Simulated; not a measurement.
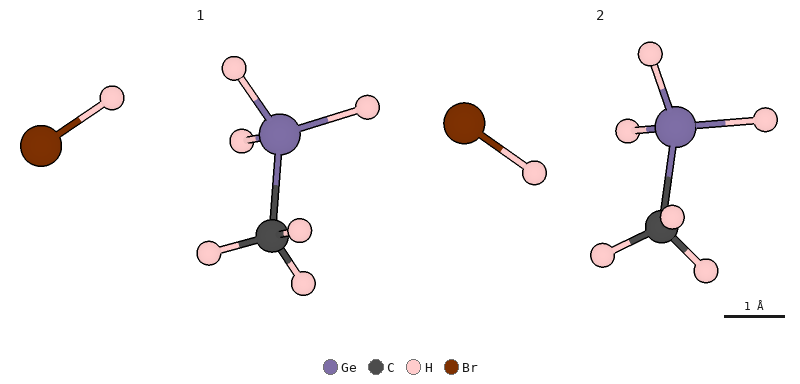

Two geometries of CH7BrGe, drawn at one scale. One is the start of a relaxation, the other its converged end. A ball-and-stick model, seen from a free direction.

Computed with RKS r2SCAN/def2-SVP. (no spin polarisation; force threshold 0.03 eV/Å; at most 50 steps)

Which one is relaxed?

Structure 1 is the relaxed one. The run was meant to prepare an end point of a later path (reaction) calculation, from a guessed geometry; whether the relaxed structure still is that end point isn't judged here. The energy falls by 19.4 kJ/mol in 20 accepted moves (23 points after the start). Largest force component: 1.2 eV/Å at the start, 0.0098 eV/Å at the end. The line search rejected the trial steps at points 7, 10, 18 of the run, counted from 0. The forces were under the threshold at step 14 (counted from 0), but the run went on from there. The atom that moves furthest after the best rigid fit is an H atom (1.33 Å). Largest moves by element: H 1.33 Å, Br 0.57 Å, C 0.23 Å, Ge 0.15 Å. Some distances before and after: Br–H 1.498 → 1.428 Å, Ge–H 1.531 → 1.546 Å, C–Ge 1.963 → 1.949 Å. Bond angles that change, for instance: C–Ge–H 107.0° → 111.2°, Ge–C–H 114.2° → 110.2°, H–Ge–H 110.6° → 107.6°. Among other motions, groups turn about C–Ge by about 30°.

The r2SCAN/def2-SVP relaxation behind this (10 atoms in its input) needed 44 s of wall time on 4 threads of Arm Neoverse V2, with a peak memory of 0.19 GiB. Command: `dft run input.yaml --threads 4 --pin off --max-ram 5120MiB --backend cpu --events-out ev --progress --plain --runs-dir out`. The host was shared, and the program was a development build.
